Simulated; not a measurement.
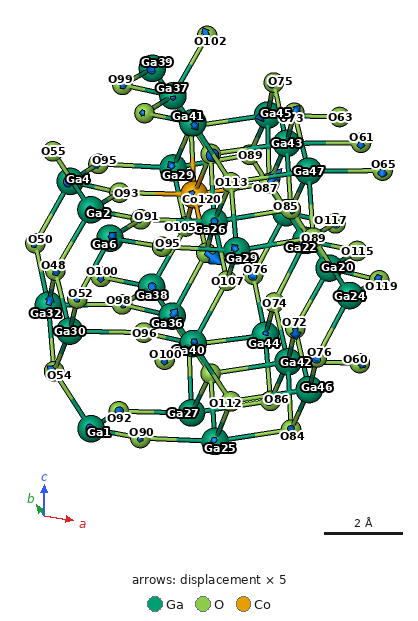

This is a relaxation of a defect cell of composition Ga47O72Co (cell charge −1). The starting structure is drawn; blue arrows show the displacements, 5 times their true length.

A ball-and-stick model of the atoms within 5.8 Å of the atom that moves most (axes of the cell of the calculation), seen slightly off an axis.

Theory: DFT, PBEsol, PAW, plane waves. Settings: plane-wave cutoff 420 eV; k-point mesh 1 × 1 × 1; mesh shifted by (0.25, 0.25, 0.25); collinear spin; atoms relaxed in a fixed cell; force threshold 0.03 eV/Å; at most 80 steps.

Atoms of which element are displaced furthest, and by how much?

Oxygen: up to 0.12 Å, against 0.07 Å for gallium.

What did the optimiser do to the structure, and how much energy did it gain?

An O atom moves most: 0.12 Å along [2 −3 −1]. Largest moves by element: O 0.12 Å, Ga 0.07 Å, Co 0.03 Å. The cell doesn't change. Among the contacts that change: Co–O 1.914 → 2.030 Å, Co–O 1.981 → 2.083 Å, Ga–O 2.110 → 2.021 Å, Ga–O 2.019 → 1.940 Å. Among the angles between lasting bonds that change: O–Ga–O 80.0° → 85.6°, O–Ga–O 105.6° → 110.6°, Ga–O–Co 123.1° → 118.3°. Over 5 geometry steps the energy falls by 1.614 eV per cell of the calculation. The largest force component goes from 1.6 to 0.0099 eV/Å. The run took 12 s on 1 × NVIDIA GB200 with 8 threads of Arm Neoverse-V2, peak memory 2.4 GiB.

Limits of the set-up: the cell is charged, on a uniform background, and energies carry no finite-size correction.
